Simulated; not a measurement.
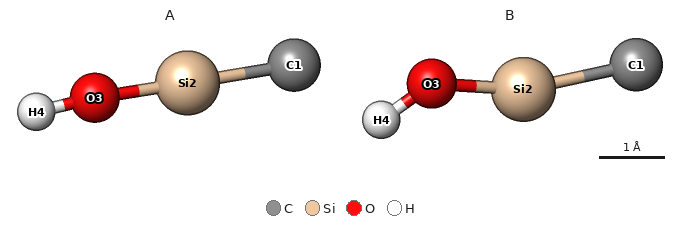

Two geometries of CHOSi (charge +1), drawn at one scale. One is the start of a relaxation, the other its converged end. Style: ball-and-stick. Shown at a tilt.

All numbers below come from RKS PBE0-D4/def2-TZVP. (force threshold 0.005 eV/Å; at most 200 steps)

**Which of the two is the end point?**

Structure B is the relaxed one. O3 moves most after the best rigid fit: 0.27 Å. Largest moves by element: O 0.27 Å, H 0.18 Å, Si 0.12 Å, C 0.03 Å. Near-neighbour distances that change, for instance: C1–Si2 1.755 → 1.859 Å, Si2–O3 1.528 → 1.561 Å. Bond angles that change, for instance: Si2–O3–H4 175.0° → 134.4°, C1–Si2–O3 179.6° → 162.5°. After 11 accepted moves (12 points after the start) the energy has fallen by 0.169 eV. Largest force component: 1.4 eV/Å at the start, 0.0019 eV/Å at the end. The line search rejected the trial step at point 7 of the run, counted from 0. Cost: 35 s on 2 threads of AMD EPYC 7B13 (shared host).
